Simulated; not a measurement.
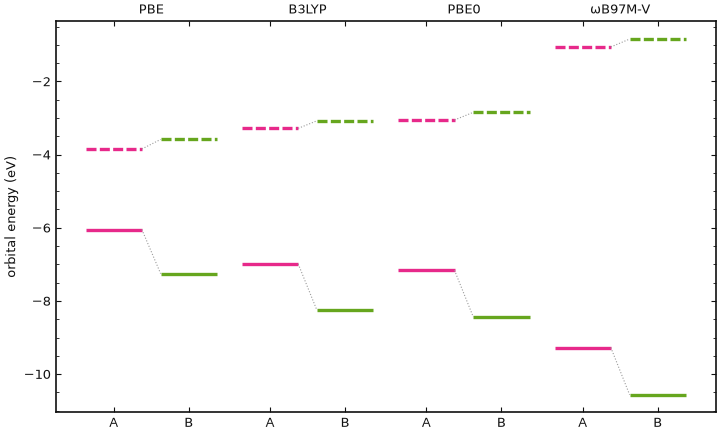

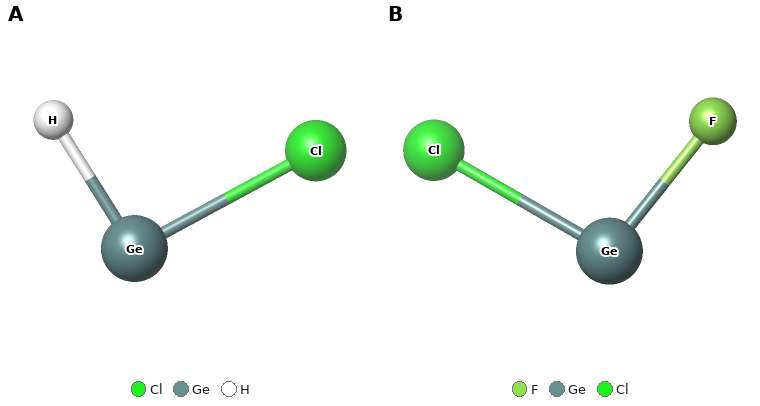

One change: A, GeHCl (SMILES [Cl][GeH]), becomes B, GeClF (SMILES [F][Ge][Cl]). H on Ge is replaced by F. HOMO (solid) and LUMO (dashed) computed in def2-TZVPP at PBE0-D4/def2-TZVP geometries, both minima by their frequencies, gas phase.

**What does the change do to HOMO and LUMO?**

PBE: the HOMO falls by 1.20 eV, the LUMO rises by 0.26 eV, and the separation goes from 2.20 to 3.67 eV. B3LYP: the HOMO falls by 1.27 eV, the LUMO rises by 0.21 eV, and the separation goes from 3.71 to 5.18 eV. PBE0: the HOMO falls by 1.28 eV, the LUMO rises by 0.21 eV, and the separation goes from 4.11 to 5.59 eV. ωB97M-V: the HOMO falls by 1.29 eV, the LUMO rises by 0.22 eV, and the separation goes from 8.22 to 9.72 eV.

**Do the functionals agree on the effect?**

They agree on the direction for both levels; the HOMO shift lies between −1.29 and −1.20 eV and the LUMO shift between 0.21 and 0.26 eV, while the separations themselves differ by up to 6.1 eV between functionals.
